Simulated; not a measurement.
# C2H9GeNO (SMILES C[C](N)(O)[GeH3]): what the fields show

| atom | x (Å) | y (Å) | z (Å) |
| --- | --- | --- | --- |
| C | -1.4174 | 0.5237 | 0.3374 |
| C | -0.0099 | 0.3866 | -0.2471 |
| N | 0.8342 | 1.4386 | 0.2835 |
| O | -0.0085 | 0.5939 | -1.6596 |
| Ge | 0.7764 | -1.4622 | 0.1028 |
| H | -1.8028 | 1.5381 | 0.1040 |
| H | -1.4215 | 0.3832 | 1.4381 |
| H | -2.1050 | -0.2308 | -0.0963 |
| H | 1.7978 | 1.3395 | -0.0603 |
| H | 0.8615 | 1.4066 | 1.3086 |
| H | -0.5788 | -0.0935 | -2.0517 |
| H | 0.7982 | -1.8081 | 1.6233 |
| H | 2.2449 | -1.4405 | -0.4075 |
| H | 0.0178 | -2.6045 | -0.6464 |

Method: RKS PBE/def2-SVP.

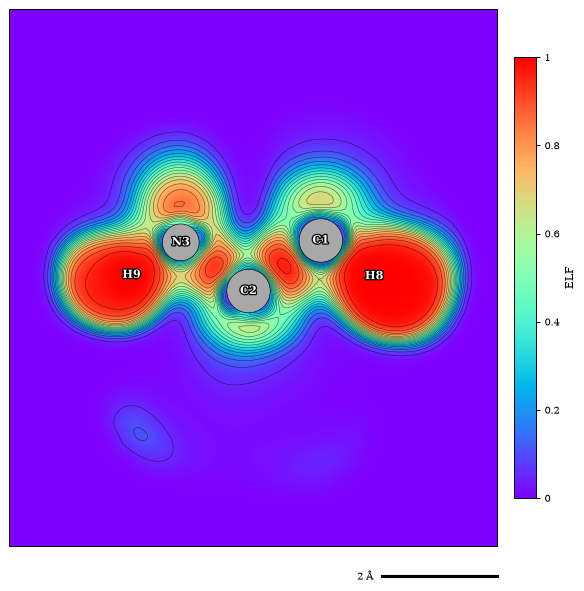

Figure 1. Electron localisation function on the plane of atoms C2, C1 and H8. Grey discs cover the atomic cores.

Interpret the plot.

Answer.
- Atoms in the plane: C, N and H.
- C–N (1.45 Å): the ELF peaks at about 0.95 between the atoms; a shared electron pair.
- C–C (1.53 Å): the ELF peaks at about 0.95 between the atoms, as expected for localised, covalent bonding.
- N–H (1.03 Å): the ELF climbs to about 1 towards the hydrogen, as it does in any bond to H: a covalent bond by its length.
- C–H (1.11 Å): the ELF climbs to about 1 towards the hydrogen: a covalent bond by its length.

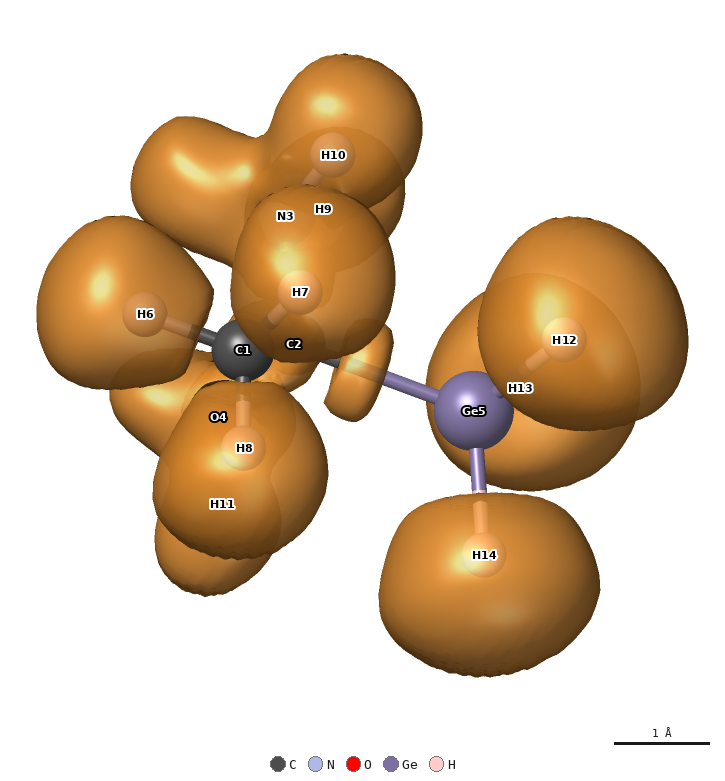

Figure 2. Isosurface of the electron localisation function at 0.75 (orange), seen at a tilt. Core shells and regions of very low density are left out.

Identify the bonds, lone pairs and shells in this picture.

Answer. The ELF exceeds this value in one region between bonded C–C atoms (shared pairs), six regions around hydrogen nuclei, one lobe of the valence shell of C pointing towards Ge (polar bonds), one joined region spread over several atoms (H, N), in which their bonds and any lone pairs are merged and one joined region spread over several atoms (H, O), in which their bonds and any lone pairs are merged.


C–O (1.43 Å): the ELF peaks at about 0.95 between the atoms (a polar covalent bond).

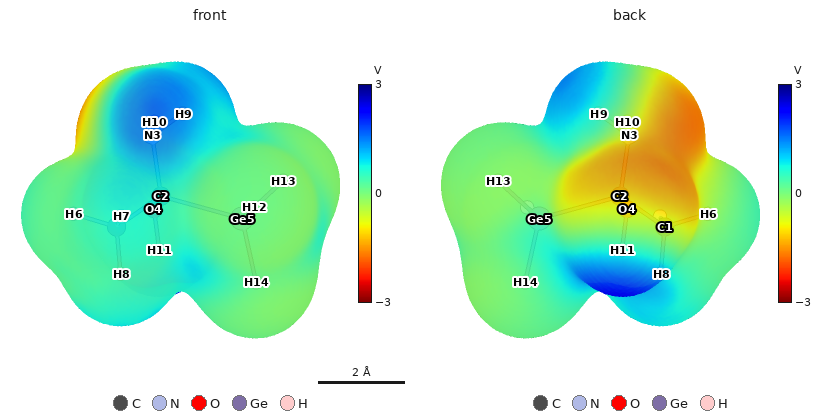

Figure 3. The electrostatic potential painted on the density surface at 0.002 e/bohr³, seen from the front and from behind; red is negative and blue positive.

Describe the electrostatic potential map.

Answer. The most negative region (about −1.7 V, or −39 kcal/mol for a unit charge) lies over N3, the most positive (about +2.2 V, or +51 kcal/mol for a unit charge) over H11. N3 is a likely acceptor of a hydrogen bond.

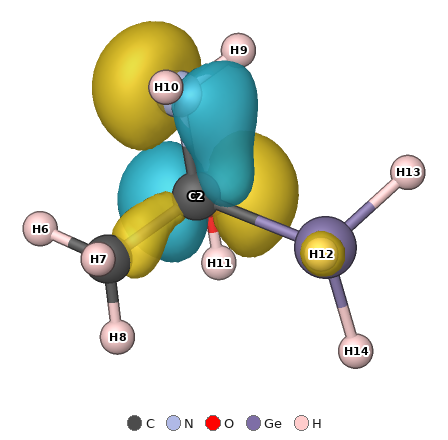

Figure 4. The HOMO−1 at ±0.15 Å⁻³ᐟ² (yellow and cyan are the two phases), seen at a tilt.

What is the character of this orbital?

Answer. Its weight (Hirshfeld) is mainly on O4 (about 45 %), N3 (about 25 %) and C2 (about 5 %); largely a combination of lone pairs on O4 and N3. Its energy is −6.32 eV.

Cost: the PBE/def2-SVP relaxation behind this (14 atoms in its input) took 34 s on 2 threads of Arm Neoverse V1, with a peak memory of 0.19 GiB. The command was `dft run input.yaml --threads 2 --pin off --max-ram 3072MiB --backend cpu --events-out ev --progress --plain --runs-dir out`. The host was shared, and the program was a development build.
